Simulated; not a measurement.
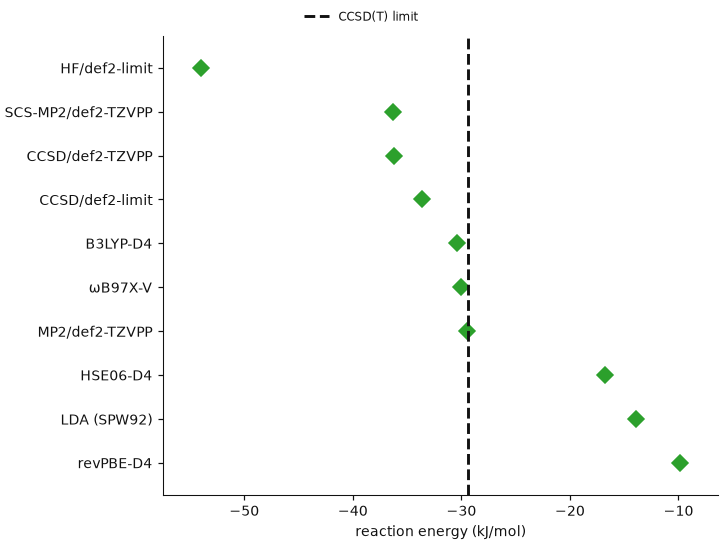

Electronic reaction energy of CH₆OSSi (OCS[SiH3]) + BNH₄O₂ (NB(O)O) → BSiNH₆O₂ (NB(O)O[SiH3]) + CH₄OS (OCS) (SMILES in brackets) at several levels (functionals in def2-TZVPP unless a basis is named), isolated molecules at PBE0-D4 triple-zeta geometries, minima by their frequencies, no zero-point or thermal terms. The line is frozen-core CCSD(T) at the basis limit (MP2 extrapolated from triple and quadruple zeta, plus CCSD(T) less MP2 in a smaller set). The distance of SCS-MP2/def2-TZVPP, CCSD/def2-TZVPP and MP2/def2-TZVPP to the limit includes basis error.

**What range do the values span, the line included?**

From −54.0 kJ/mol (HF/def2-limit) to −9.9 kJ/mol (revPBE-D4).

**Give the values.**

```csv
level,kJ/mol,less CCSD(T) limit
HF/def2-limit,−54.0,−24.6
SCS-MP2/def2-TZVPP,−36.3,−6.9
CCSD/def2-TZVPP,−36.2,−6.9
CCSD/def2-limit,−33.7,−4.3
B3LYP-D4,−30.4,−1.0
ωB97X-V,−30.0,−0.7
MP2/def2-TZVPP,−29.5,−0.1
HSE06-D4,−16.7,12.6
LDA (SPW92),−13.9,15.5
revPBE-D4,−9.9,19.5
CCSD(T) limit,−29.4,0.0
```

Known limits of this run: one conformer of each flexible molecule.
